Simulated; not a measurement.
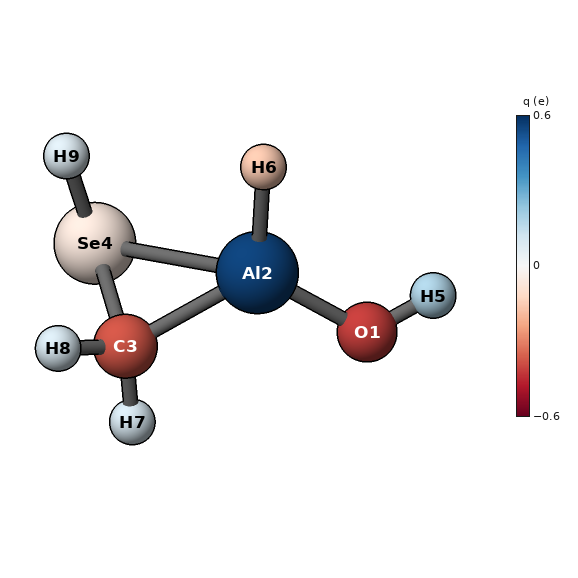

Atoms are coloured by their Mulliken charges. The computed structure is the end point of a PBE-D4/def2-SVP optimisation. No frequency run is at hand to confirm it as a minimum. Level of theory: RKS PBE-D4/def2-SVP.

### Which atom carries the highest charge (most positive or least negative)?

Al2 (0.55 e).

### And the lowest?

O1 (−0.41 e).

Give the Mulliken charges atom by atom.

| atom | value (e) |
| --- | --- |
| O1 | −0.41 |
| Al2 | 0.55 |
| C3 | −0.37 |
| Se4 | −0.06 |
| H5 | 0.18 |
| H6 | −0.15 |
| H7 | 0.10 |
| H8 | 0.09 |
| H9 | 0.08 |

Mulliken values depend strongly on the basis set and can even reverse the polarity of a bond.

Timing: a run of the calculation behind this (9 atoms in its input) took 15 s of wall time on 4 threads of Arm Neoverse V1. The host was shared with other jobs. The program was a development build.
